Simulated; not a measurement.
# CH$_{5}$NaSi (SMILES C[SiH2][Na]): what the fields show

Input file:

```
crystal:
  periodic: [false, false, false]
  atoms:
    - {symbol: C, position_ang: [0.160476, 0.339733, -0.874365]}
    - {symbol: Na, position_ang: [1.084772, 1.416987, 2.910776]}
    - {symbol: Si, position_ang: [-0.588911, 0.532664, 0.879374]}
    - {symbol: H, position_ang: [-1.224237, -0.808673, 1.184513]}
    - {symbol: H, position_ang: [0.993750, -0.380637, -0.866178]}
    - {symbol: H, position_ang: [0.556423, 1.301143, -1.238042]}
    - {symbol: H, position_ang: [-1.803407, 1.419115, 0.691913]}
    - {symbol: H, position_ang: [-0.589445, -0.015532, -1.599141]}
basis:
  gaussian:
    orbitals: def2-TZVPD
hamiltonian:
  xc: {name: PBE0}
output: {forces: true, orbitals: {seedname: orbitals}}
```

Launched as:

```sh
dft run input.yaml --threads 1 --pin off --max-ram 2610MiB --events-out events.jsonl --progress --plain --runs-dir runs
```

Geometry: PBE0-D3(BJ)/def2-SVP.

Level of theory: isolated molecule in a Gaussian basis; Kohn-Sham density functional theory, functional PBE0.

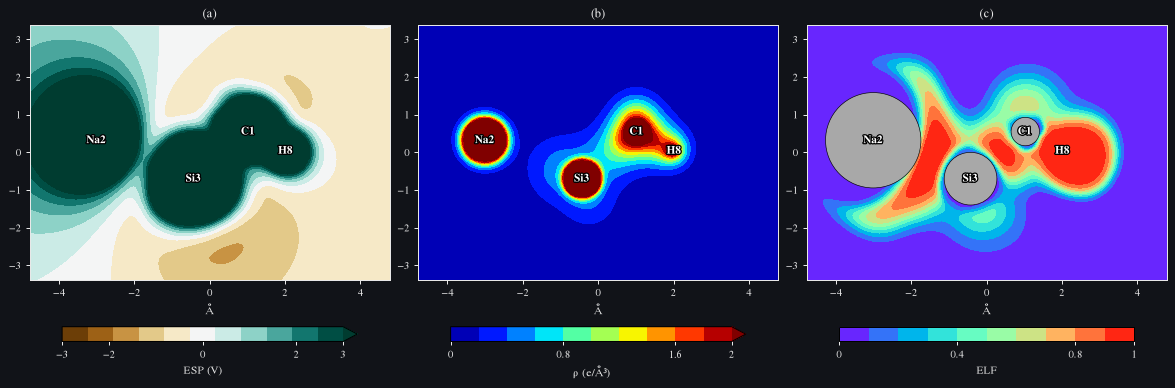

Figure 1. (a) molecular electrostatic potential; (b) electron density; (c) electron localisation function on the plane of atoms Si3, C1 and H8. Grey discs cover the atomic cores in the ELF map.

> Interpret the plot.

The plane passes through C, Na, Si and H nuclei.
C–Si (1.92 Å): the density is about 0.87 e/Å³ at the midpoint; the ELF peaks at about 0.95 between the atoms, as expected for localised, covalent bonding.
Na–Si (2.78 Å): the density is about 0.24 e/Å³ at the midpoint; the ELF peaks at about 1 in the valence shell of Si, 1.2 Å from its nucleus, and is about 0.95 at the midpoint.
C–H (1.10 Å): the density is about 1.9 e/Å³ at the midpoint; the ELF climbs to about 1 towards the hydrogen, as it does in any bond to H; a covalent bond by its length.
In this plane, outside the dense part of the molecule, the potential is most negative (−1.4 V) near H4, which lies off the plane.

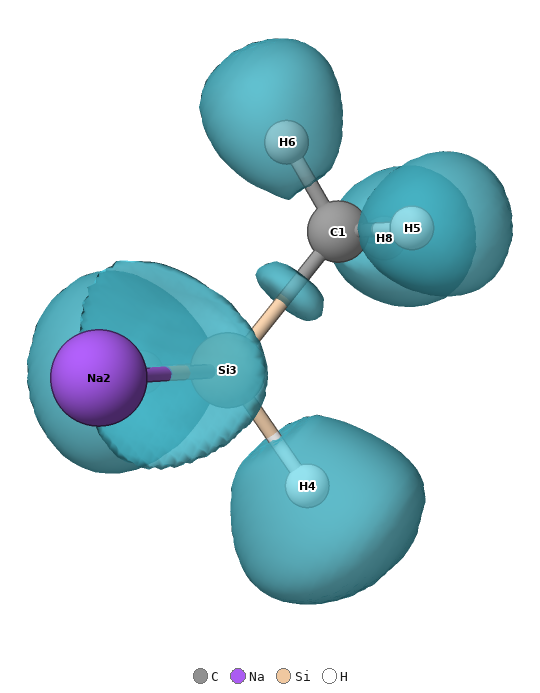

Figure 2. Isosurface of the ELF at 0.9 (cyan), seen at an oblique angle. Only the valence region is drawn (cores and ρ < 0.01 e/Å³ removed).

> Describe the localisation domains.

The ELF exceeds this value in one region between bonded C–Si atoms (shared pairs), five regions around hydrogen nuclei and one lobe of the valence shell of Si pointing towards Na (polar bonds).

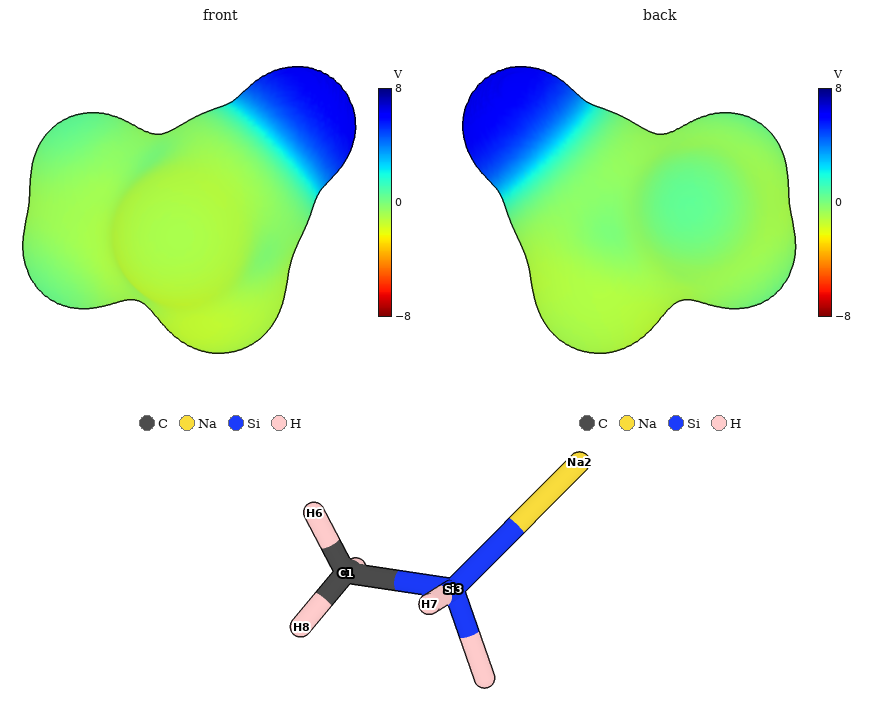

Figure 3. The molecular electrostatic potential painted on the density surface at 0.004 e/bohr³, seen from the front and from behind; the colour scale runs from red (negative) to blue (positive). The bare structure is drawn below in the same view.

> Describe the electrostatic potential map.

The most negative region (about −1.4 V) lies over H4, the most positive (about +6.5 V) over Na2.

The run behind this (8 atoms in its input) took 6.9 s (wall time) on one thread of Arm Neoverse V2. The host was shared, so the time is rough. The program was a development build.
